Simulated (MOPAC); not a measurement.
# BHClO (SMILES O[B]Cl) at PM7-HH

What is the adiabatic ionisation energy of BHClO at PM7-HH? 

The results are computed with MOPAC 23.2.5.

10 further runs of the same task are left out: 10 set aside as unsound or not needed.

**1. Starting point**

BHClO: 4 atoms, total charge 0, spin state doublet. SMILES: `O[B]Cl`. All atoms were displaced at random from a relaxed shape. The run starts from this shape.

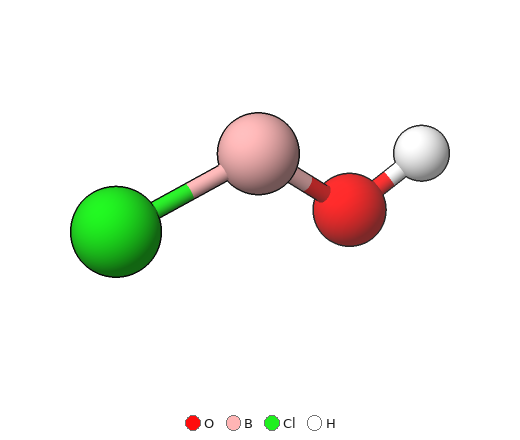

Viewed from a chosen angle; oxygen red, boron pink, chlorine green, hydrogen white.

**2. A structure relaxation at PM7-HH**

mol.mop reads:

```
PM7-HH UHF DISP PRECISE CYCLES=300 GNORM=0.01 GRADIENTS EF AUX(PRECISION=6) T=10M THREADS=1
BClHO, PM7-HH
O[B]Cl
O      0.554730     0.190345    -0.603075
B     -0.440480     0.066863     0.305753
Cl    -0.564681    -1.338655     1.342916
H      0.470231     1.030523    -1.077706
```

Run with:

```console
$ mopac mol.mop
```

mol.out:

```text
MOPAC v23.2.5
PM7-HH CALCULATION RESULTS
[...]
 *  GNORM      - EXIT WHEN GRADIENT NORM DROPS BELOW 0.010
[...]
           Empirical Formula: H O B Cl  =     4 atoms
      MOLECULAR POINT GROUP   :   Cs
[...]
 CYCLE:     1 TIME:   0.020 TIME LEFT: 10.00M  GRAD.:    67.807 HEAT: -61.16372
[...]
 CYCLE:    22 TIME:   0.004 TIME LEFT: 10.00M  GRAD.:     0.004 HEAT: -66.82536
[...]
     SCF FIELD WAS ACHIEVED
[...]
                              SUM =        -66.82536 KCAL/MOL = FINAL HEAT OF FORMATION
          TOTAL ENERGY            =       -632.95887 EV
          ELECTRONIC ENERGY       =      -1203.29609 EV
          CORE-CORE REPULSION     =        570.33721 EV
          COSMO AREA              =         84.66 SQUARE ANGSTROMS
          COSMO VOLUME            =         66.50 CUBIC ANGSTROMS
          GRADIENT NORM           =          0.00412          =       0.00206 PER ATOM
          IONIZATION POTENTIAL    =          7.744309 EV
          ALPHA SOMO LUMO (EV)    =         -7.744 -0.614
          BETA  SOMO LUMO (EV)    =        -11.646 -1.805
          NO. OF ALPHA ELECTRONS  =          9
          NO. OF BETA  ELECTRONS  =          8
          MOLECULAR WEIGHT        =         63.2703         POINT GROUP:  Cs
[...]
                             CARTESIAN COORDINATES
   1    O        0.520885878     0.339486286    -0.694977363
   2    B       -0.148061448    -0.246419360     0.283075448
   3   Cl       -0.679784565    -1.297025293     1.410983140
   4    H        0.330081731     1.215394310    -1.040975941
           Empirical Formula: H O B Cl  =     4 atoms
      MOLECULAR POINT GROUP   :   Cs
[...]
              NET ATOMIC CHARGES AND DIPOLE CONTRIBUTIONS
  ATOM NO.   TYPE          CHARGE      No. of ELECS.   s-Pop       p-Pop       d-Pop
    1          O          -0.492824        6.4928     1.72075     4.77207
    2          B           0.167686        2.8323     0.55087     2.28144
    3         Cl          -0.041689        7.0417     1.98160     5.05801     0.00207
    4          H           0.366827        0.6332     0.63317
 DIPOLE           X         Y         Z       TOTAL
 POINT-CHG.    -0.635     1.399    -0.244     1.555
 HYBRID         0.340     0.318    -0.509     0.690
 SUM           -0.295     1.717    -0.753     1.898
[...]
                    (S**2)  =    0.752468
[...]
 * JOB ENDED NORMALLY *
[...]
```

Run time: 0.16 s. Hardware: 1 thread of Arm Neoverse N1, shared host.

The path in brief:

| step | energy from the first frame kept (eV) | largest force (eV/Å) |
| --- | --- | --- |
| 0 | 0.0000 | 2.3671 |
| 1 | -0.0976 | 1.6352 |
| 2 | -0.1582 | 0.8610 |
| 3 | -0.1790 | 1.2272 |
| 4 | -0.2128 | 0.3363 |
| 5 | -0.2179 | 0.1646 |
| 6 | -0.2206 | 0.1432 |
| 7 | -0.2290 | 0.2187 |
| 8 | -0.2337 | 0.1736 |
| 9 | -0.2368 | 0.1892 |
| 10 | -0.2379 | 0.1005 |
| 11 | -0.2393 | 0.1511 |
| 12 | -0.2403 | 0.1315 |
| 13 | -0.2448 | 0.0736 |
| 14 | -0.2451 | 0.0404 |
| 15 | -0.2452 | 0.0289 |
| 16 | -0.2454 | 0.0367 |
| 17 | -0.2455 | 0.0263 |
| 18 | -0.2455 | 0.0042 |
| 19 | -0.2455 | 0.0010 |
| 20 | -0.2455 | 0.0008 |
| 21 | -0.2455 | 0.0001 |

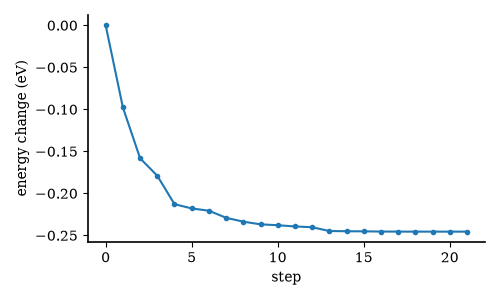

Energy along the run.

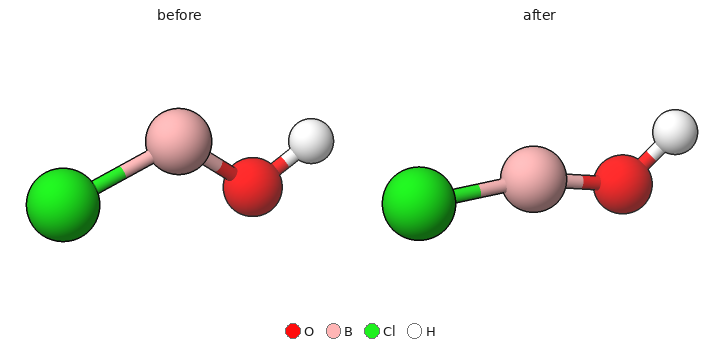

Before and after, at one scale.

After the run. Bond lengths: O1–B2 1.322 Å, B2–Cl3 1.631 Å, O1–H4 0.961 Å. Angles: O1–B2–Cl3 164.2°, B2–O1–H4 124.7°.

**3. The singlet cation: a geometry optimisation at PM7-HH**

bclho.mop reads:

```
PM7-HH DISP CYCLES=300 GNORM=0.05 CHARGE=1 AUX(PRECISION=6) THREADS=1
BClHO optimise

O      0.520886 +1     0.339486 +1    -0.694977 +1
B     -0.148061 +1    -0.246419 +1     0.283075 +1
Cl    -0.679785 +1    -1.297025 +1     1.410983 +1
H      0.330082 +1     1.215394 +1    -1.040976 +1
```

Run with:

```console
$ mopac bclho.mop
```

bclho.out:

```text
MOPAC v23.2.5
PM7-HH CALCULATION RESULTS
[...]
 *  GNORM      - EXIT WHEN GRADIENT NORM DROPS BELOW 0.050
[...]
           Empirical Formula: H O B Cl  =     4 atoms
      MOLECULAR POINT GROUP   :   Cs
[...]
 CYCLE:     1 TIME:   0.004 TIME LEFT:  2.00D  GRAD.:    66.136 HEAT:  103.7655
[...]
 CYCLE:    56 TIME:   0.004 TIME LEFT:  2.00D  GRAD.:     0.029 HEAT:  96.33224
[...]
     SCF FIELD WAS ACHIEVED
[...]
                              SUM =         96.33224 KCAL/MOL = FINAL HEAT OF FORMATION
          TOTAL ENERGY            =       -625.88351 EV
          ELECTRONIC ENERGY       =      -1208.80835 EV
          CORE-CORE REPULSION     =        582.92484 EV
          COSMO AREA              =         83.52 SQUARE ANGSTROMS
          COSMO VOLUME            =         65.07 CUBIC ANGSTROMS
          GRADIENT NORM           =          0.02896          =       0.01448 PER ATOM
          IONIZATION POTENTIAL    =         17.549666 EV
          HOMO LUMO ENERGIES (EV) =        -17.550 -6.428
          NO. OF FILLED LEVELS    =          8
          MOLECULAR WEIGHT        =         63.2703         POINT GROUP:  C*v
[...]
                             CARTESIAN COORDINATES
   1    O        0.359475914     0.435211958    -0.600667487
   2    B       -0.090873029    -0.320798204     0.273852296
   3   Cl       -0.665823356    -1.285867146     1.391198277
   4    H        0.703082942     1.011413052    -1.269181393
           Empirical Formula: H O B Cl  =     4 atoms
      MOLECULAR POINT GROUP   :   C*v
[...]
              NET ATOMIC CHARGES AND DIPOLE CONTRIBUTIONS
  ATOM NO.   TYPE          CHARGE      No. of ELECS.   s-Pop       p-Pop       d-Pop
    1          O          -0.542197        6.5422     1.58816     4.95404
    2          B           0.833199        2.1668     0.69910     1.46770
    3         Cl           0.222973        6.7770     1.98587     4.78828     0.00287
    4          H           0.486024        0.5140     0.51398
 DIPOLE           X         Y         Z       TOTAL
 POINT-CHG.     1.005     1.685    -1.955     2.769
 HYBRID         0.437     0.733    -0.849     1.204
 SUM            1.441     2.418    -2.804     3.973
[...]
 * JOB ENDED NORMALLY *
[...]
```

Wall time 0.28 s (1 thread of Arm Neoverse N1, shared host).

The path in brief:

| step | energy from the first frame kept (eV) | largest force (eV/Å) |
| --- | --- | --- |
| 0 | 0.0000 | 2.1663 |
| 3 | -0.1755 | 0.7415 |
| 6 | -0.2741 | 0.3501 |
| 9 | -0.3086 | 0.3043 |
| 12 | -0.3189 | 0.3356 |
| 15 | -0.3217 | 0.0414 |
| 18 | -0.3221 | 0.0722 |
| 21 | -0.3222 | 0.0321 |
| 24 | -0.3222 | 0.0787 |
| 27 | -0.3221 | 0.1367 |
| 30 | -0.3222 | 0.0433 |
| 33 | -0.3223 | 0.0325 |
| 36 | -0.3221 | 0.0561 |
| 39 | -0.3223 | 0.0368 |
| 42 | -0.3221 | 0.1237 |
| 45 | -0.3223 | 0.0041 |
| 48 | -0.3223 | 0.0019 |
| 51 | -0.3223 | 0.0043 |
| 54 | -0.3223 | 0.0023 |
| 55 | -0.3223 | 0.0010 |

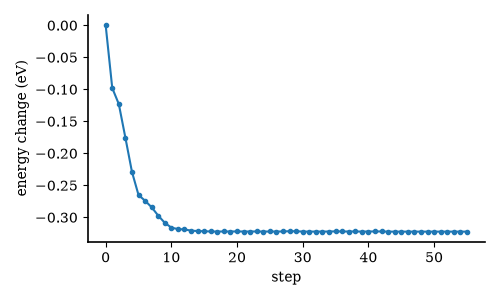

Energy along the run.

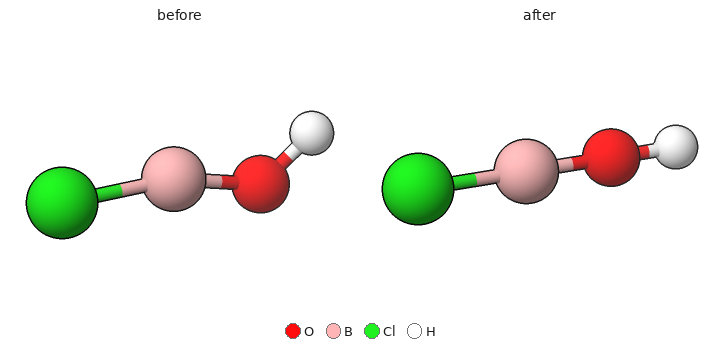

Before and after, at one scale.

After the run. Bond lengths: O1–B2 1.241 Å, B2–Cl3 1.584 Å, O1–H4 0.947 Å. Angles: O1–B2–Cl3 180.0°, B2–O1–H4 179.9°.

**4. Summary of results**

Level: PM7-HH.

```
                                                               quantity           value
                                 run 1, PM7-HH: total energy at the end    -23.26081 Eh
                                           run 1, PM7-HH: dipole moment          1.90 D
                              run 1, PM7-HH: HOMO energy (over α and β)        -7.74 eV
                              run 1, PM7-HH: LUMO energy (over α and β)        -1.80 eV
                                       run 1, PM7-HH: dispersion energy    -0.34 kJ/mol
                                       run 1, PM7-HH: heat of formation  -66.8 kcal/mol
                                                    run 1, PM7-HH: ⟨S²⟩           0.752
                                singlet cation: total energy at the end    -23.00079 Eh
                                            singlet cation: HOMO energy       -17.55 eV
                                            singlet cation: LUMO energy        -6.43 eV
                                          singlet cation: HOMO–LUMO gap        11.12 eV
                                      singlet cation: dispersion energy    -0.35 kJ/mol
                                      singlet cation: heat of formation   96.3 kcal/mol
adiabatic ionisation energy (to the singlet cation, no zero-point term)        7.075 eV
```

The adiabatic ionisation energy (to the singlet cation, no zero-point term) is 7.08 eV (683 kJ/mol). The optimisation (run 1, PM7-HH) took 21 steps and changed the energy by -0.246 eV. The optimisation (singlet cation) took 55 steps and changed the energy by -0.322 eV.
